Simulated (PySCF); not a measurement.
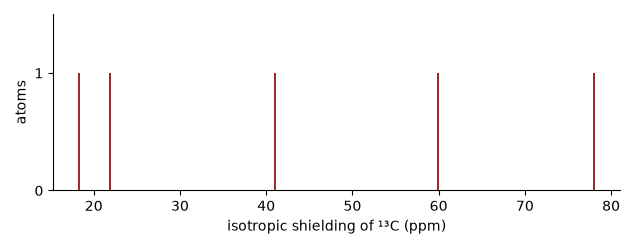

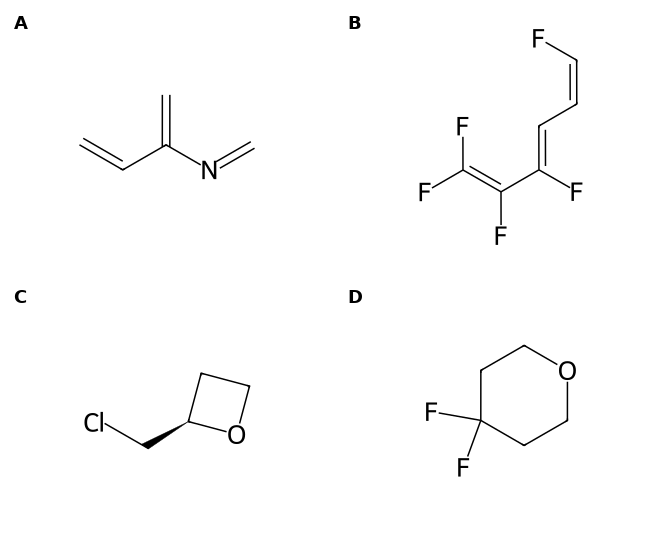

The sticks are computed shieldings of one of the molecules, for one fixed geometry (PBE0-D3(BJ)/def2-SVP) with near-equal lines merged to their mean. Low shielding means a high chemical shift. Method: GIAO PBE0/pcSseg-1 NMR shielding, non-relativistic, IEF-PCM water (PySCF 2.14.0).

Which molecule gives this pattern?

Answer. A, `C=CC(=C)N=C`. Its 5 C atoms give lines at 18.3, 21.9, 41.1, 59.9, 78.0 ppm.

Cost: 4 timed runs behind this (PBE0/pcSseg-1 NMR shielding) needed 7.3 to 20 s of wall time each, on one thread of various AMD EPYC and Intel Xeon processors. Shared hosts.
